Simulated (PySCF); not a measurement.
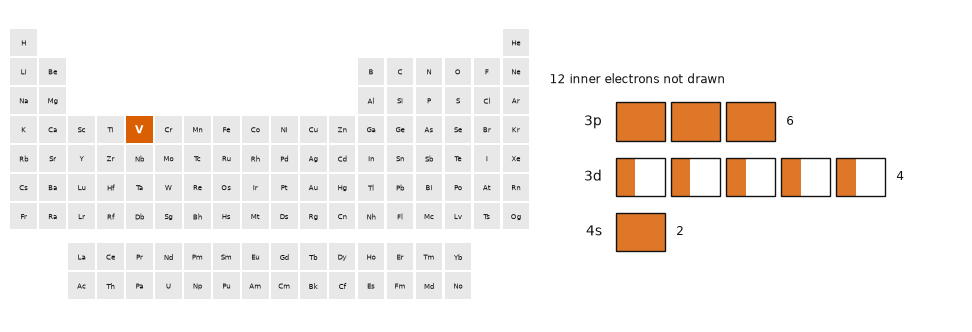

Left, the place of vanadium in the periodic table; right, the outer shells of the nominal configuration: a box for each of the 2l + 1 orbitals, shaded by the share of the shell that is filled, with the electron count at the right.

Run report: V⁻, atomic calculation

V⁻, configuration 1s2 2s2 2p6 3s2 3p6 3d4 4s2, multiplicity 5. Computed at this level: unrestricted PBE0, x2c-QZVPPall plus 1 even-tempered diffuse shell per l, spin-free X2C-1e, Gaussian nucleus (PySCF).

**The input**
```python
from pyscf import gto, scf, dft, mp, cc
import basis_set_exchange as bse
mol = gto.M(atom="V 0 0 0", charge=-1, spin=4, symmetry="D2h",
            basis=gto.basis.parse(bse.get_basis("x2c-QZVPPall", elements=["V"], fmt="nwchem", augment_diffuse=1)),
            nucmod="G")
mf = dft.UKS(mol, xc="PBE0").sfx2c1e()
mf.irrep_nelec = {'Ag': (5, 4), 'B1g': (1, 0), 'B2g': (1, 0), 'B3g': (1, 0), 'B1u': (2, 2), 'B2u': (2, 2), 'B3u': (2, 2)}
mf.kernel()
```

The script is an equivalent of what the driver set up; the driver started from orbitals of its own, so the log can be shorter than this script's would be, and it computed the properties (radii, ⟨L²⟩, response) afterwards. It held the occupations shell by shell, which the script's counts by irreducible representation don't always enforce.

**Output (extracts)**
```
damping factor = 0
level_shift factor = 0
DIIS = <class 'pyscf.scf.diis.CDIIS'>
diis_start_cycle = 1
diis_space = 10
diis_damp = 0
SCF conv_tol = 1e-09
SCF conv_tol_grad = None
number electrons alpha = 14  beta = 10
XC functionals = PBE0
    C. Adamo and V. Barone.,  J. Chem. Phys. 110, 6158 (1999)
    M. Ernzerhof and G. E. Scuseria.,  J. Chem. Phys. 110, 5029 (1999)
cycle= 1 E= -949.01804300887  delta_E= -0.0189  |g|= 0.0453  |ddm|= 2.05
cycle= 2 E= -949.018745103153  delta_E= -0.000702  |g|= 0.0562  |ddm|= 0.682
cycle= 3 E= -949.020015495372  delta_E= -0.00127  |g|= 0.0181  |ddm|= 0.0663
cycle= 4 E= -949.020350852411  delta_E= -0.000335  |g|= 0.00259  |ddm|= 0.221
cycle= 5 E= -949.020412574177  delta_E= -6.17e-05  |g|= 0.000688  |ddm|= 0.118
cycle= 6 E= -949.020414313404  delta_E= -1.74e-06  |g|= 0.000675  |ddm|= 0.0153
cycle= 7 E= -949.020414636665  delta_E= -3.23e-07  |g|= 3.54e-05  |ddm|= 0.00218
cycle= 8 E= -949.020414643987  delta_E= -7.32e-09  |g|= 1.05e-05  |ddm|= 0.000966
cycle= 9 E= -949.020414644276  delta_E= -2.89e-10  |g|= 2.02e-06  |ddm|= 0.000161
converged SCF energy = -949.020414644276  <S^2> = 6.0750592  2S+1 = 5.0299341
```

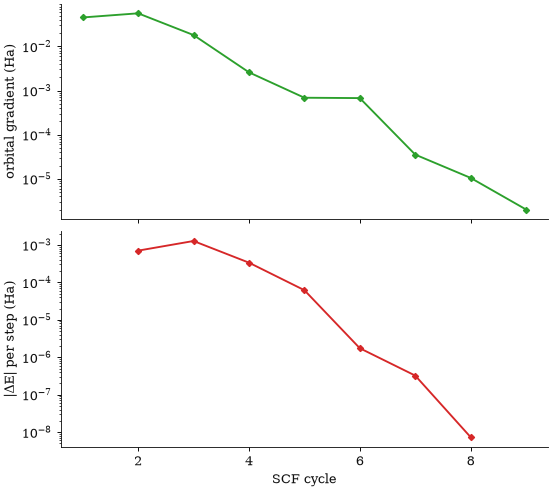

Convergence: orbital gradient and change of the energy from step to step (the smallest changes aren't drawn) against the SCF cycle. The residual falls almost steadily, with no more than small rises or pauses. It goes from 0.045 to 2.0×10⁻⁶ in 9 steps.

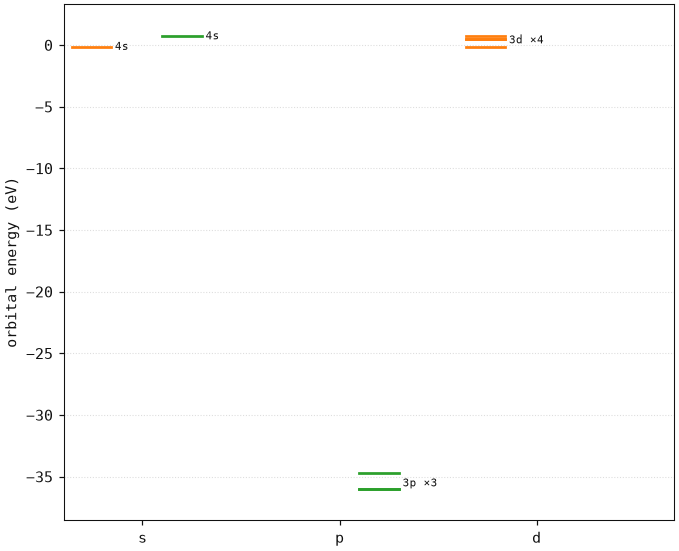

Orbital energies of the mean field, from the top down to −36.0 eV, by angular momentum, α spin at the left of each column and β at the right; ×n counts the orbitals under one label. The highest filled orbital is 3d α at 0.736 eV, the lowest empty one p β at 2.15 eV. A filled level above zero isn't a property of the atom (see the remarks).

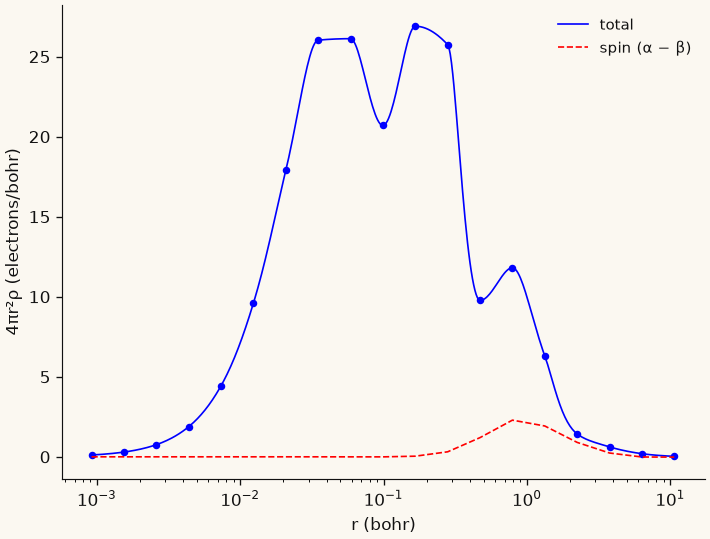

Spherically averaged radial density 4πr²ρ of the mean field and its spin part; markers are the stored points, which are sparse, and the line is a monotone interpolation between them. The largest stored value is 26.9 electrons/bohr at r = 0.17 bohr. Root-mean-square radii of the shells: 2p 0.304, 2s 0.334, 3s 1.03, 3p 1.12, 3d 2.06, 4s 5.33 bohr. That of 3d and 4s is set by the basis, since the level lies above zero.

**Key numbers**

```
      quantity                                        value
       outcome  converged; a filled orbital lies above zero
  total energy                          −949.020415 hartree
          ⟨S²⟩                                        6.075
          ⟨L²⟩                                         6.03
SCF iterations                                            9
      hardware                    1 CPU thread, shared host
      CPU time                      7.3 s (integrals apart)
```

**Notes**

The highest filled orbital (3d, 0.736 eV) lies above zero. That is common for anions, where the functional's self-interaction leaves the outer electrons unbound; only the finite basis holds them, so such levels depend on it.
